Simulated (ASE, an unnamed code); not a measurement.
**What do other settings change for (112) antiphase boundary in ZnCu (432 atoms)?**

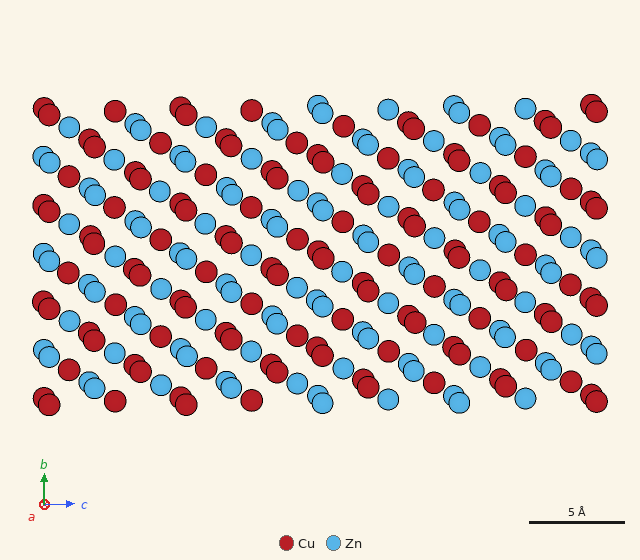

The cell (copper red, zinc blue). Drawn is a slice 5 Å thick, seen along the normal of the bc plane.

The cell holds 432 atoms: 216 Cu and 216 Zn. Cell: a = 12.516 Å, b = 15.329 Å, c = 28.904 Å, α = 90.0°, β = 90.0°, γ = 90.0°. It derives from ZnCu (CsCl-type). CsCl-type ZnCu (a = 2.95 Å); two domains of 2 periods along [112], Cu and Zn exchanged in the upper one; 3 x 3 in-plane cells; not relaxed, displaced by a Gaussian of 0.02 Å. Regions: domain 1, 216 atoms (108 Cu and 108 Zn); domain 2, 216 atoms (108 Zn and 108 Cu).

Geometry: as built.

Reference run: Kohn-Sham DFT, PBE, PAW (set soft_2), plane waves (unnamed code), cutoff 420 eV, k-mesh 2×1×1, methfessel-paxton smearing of 0.15 eV.

- r.m.s. force component: 0.1496 eV/Å
- pressure: 1.679 GPa
- spacing of highest filled and lowest empty level: 0.0985 eV
- SCF cycles: 10
- time: 31 s on 1 × NVIDIA GB200 with 32 threads of Arm Neoverse V2, shared host

Variants, in no order:
A. support functions low
B. Γ point alone
C. functional revPBE

**Question.** Rank the variants by how far their forces lie from the reference's, least first.

A, C, B.

```
                 variant  Δ force, r.m.s. (meV/Å)  share of r.m.s. force (%)
A. support functions low                    0.802                      0.536
    C. functional revPBE                     6.10                       4.07
        B. Γ point alone                     12.7                       8.51
```

[Logs are printed without paths, hosts, clocks, repeated set-up lines and the standing remarks that a program may print on its own settings, such as how far it seeks lower states.]

[Hosts, paths, dates, database ids (printed as entryN), source tags and the programs' standing remarks are cut or masked in the printed files.]
